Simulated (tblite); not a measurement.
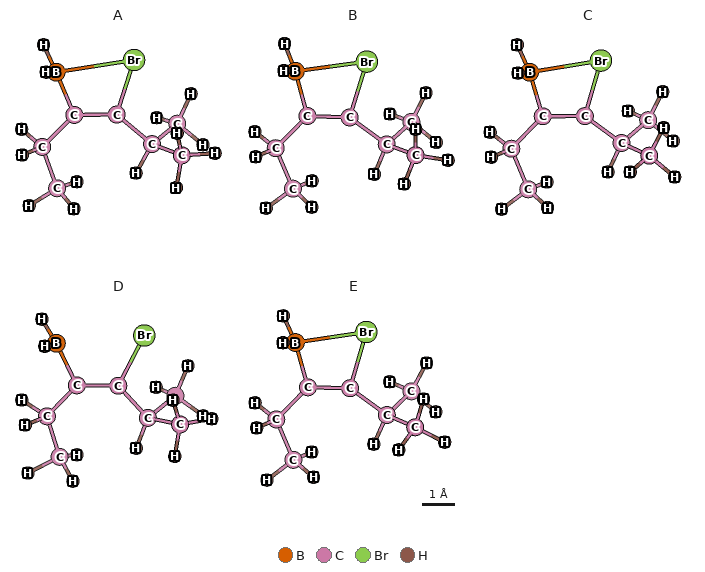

5 geometries from one relaxation of C₇H₁₄BBr, in shuffled order. A ball-and-stick model, seen at a tilt.

All numbers below come from GFN2-xTB geometry optimisation, gas phase in tblite 0.8.0. 

Q: Put them in the order of the run, from the start to the converged end.

A: D, A, B, E, C. They are steps 0, 10, 37, 45, 88, at +33.3 kcal/mol, +4.44 kcal/mol, +1.81 kcal/mol, +0.62 kcal/mol relative to the last. After 88 geometry steps the energy has fallen by 33.3 kcal/mol. An H atom moves most after the best rigid fit: 0.95 Å. By element the largest moves are H 0.95 Å, Br 0.44 Å, C 0.21 Å, B 0.10 Å. Near-neighbour distances that change, for instance: Br–H 2.312 → 2.900 Å, B–Br 2.773 → 2.270 Å, Br–C 3.010 → 3.346 Å, C–H 1.168 → 1.095 Å. New bonds form: B–Br (2.77 → 2.27 Å). Among the angles between lasting bonds that change: C–C–H 120.6° → 106.8°, C–C–C 129.2° → 140.7°, C–C–Br 115.2° → 104.4°. Groups turn about C–C by about 50°.

The GFN2-xTB geometry optimisation behind this (23 atoms in its input) needed 1.5 s (wall time) on one thread of Arm Neoverse N1, with a peak memory of 0.18 GiB. The host was shared with other jobs, which can slow a run.
